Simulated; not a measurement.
**Pd2Pt: from a guess to a relaxed structure**

Aim: relax a trial structure of Pd2Pt and see where it ends.

Program: an electronic-structure code. Level of theory: DFT PBE, scalar-relativistic, plane waves, PAW. These are calculated values, not measurements.

## 1. Starting point

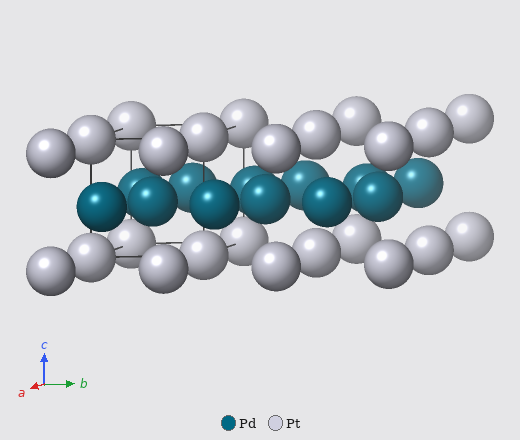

The starting structure, seen slightly off an axis (palladium blue, platinum light grey). 2×3×1 cells are drawn. Atoms on the faces are drawn again on the opposite ones.

As a file:

```xyz
3
Lattice="3.4829 0.0000 0.0000 -1.7414 3.0163 0.0000 0.0000 0.0000 3.6268" Properties=species:S:1:pos:R:3 pbc="T T T"
Pd    0.0000    2.0108    1.8134
Pd    1.7414    1.0054    1.8134
Pt    0.0000    0.0000    0.0000
```

The cell is invented: species swapped into a database cell of TaB2 (P6/mmm, No. 191), with Pt on the Ta sites and Pd on the B sites. The dimensions are guesses.

## 2. A first look at the guess

The input, input.yaml:

```yaml
crystal:
  lattice:
    - [3.48287389, 0.0, 0.0]
    - [-1.74143694, 3.01625727, 0.0]
    - [0.0, 0.0, 3.62682242]
  atoms:
    - { symbol: Pd, position: [0.33333333, 0.66666667, 0.5] }
    - { symbol: Pd, position: [0.66666667, 0.33333333, 0.5] }
    - { symbol: Pt, position: [0.0, 0.0, 0.0] }
basis:
  ecutwfc: 420
kpoints:
  mp_grid: { grid: [6, 6, 6] }
hamiltonian:
  xc: pbe
scf:
  occupations: { method: gaussian, width: 0.1 }
  lower_state_search: "off"
output:
  forces: true
  stress: true
  eigenvalues: true
```

On the command line:

```
dft run input.yaml --threads 1 --pin off --max-ram 2560MiB --backend cpu --events-out ev --progress --plain --runs-dir out
```

Standard output (excerpt; [...] marks lines left out):

```text
[...]
SCF converged after 7 iterations
Free energy (F): -26458.776459 eV
[...]
E sigma→0 (E₀):  -26458.771465 eV
Entropy (-TS):   -0.009987 eV (-3.329 meV/atom)
Fermi energy:    26.038814 eV
[...]
--- Forces (eV/Å), atoms counted from 1 ---
  atom   1  Pd     0.00000000    -0.00000000     0.00000000
  atom   2  Pd     0.00000000     0.00000000    -0.00000000
  atom   3  Pt    -0.00000000    -0.00000000     0.00000000
[...]
--- Stress (GPa, compression-positive) ---
      212.970785       0.000000      -0.000000
        0.000000     212.970785      -0.000000
       -0.000000      -0.000000      43.837206
  P = ⅓ Tr σ = 156.5929 GPa (1565.929 kbar)
--- Band table (eV; the first three rows and the last of 28) ---
[...]
```

Run time: 1 s. Hardware: 1 thread of Intel Xeon 6975P-C (Granite Rapids), shared host; peak memory 0.34 GiB.

From the probe: pressure 156.6 GPa, largest force 0.00 eV/Å, gap on this mesh none (metal). A cheap, loose relaxation comes first.

[end of part 1 of 3]
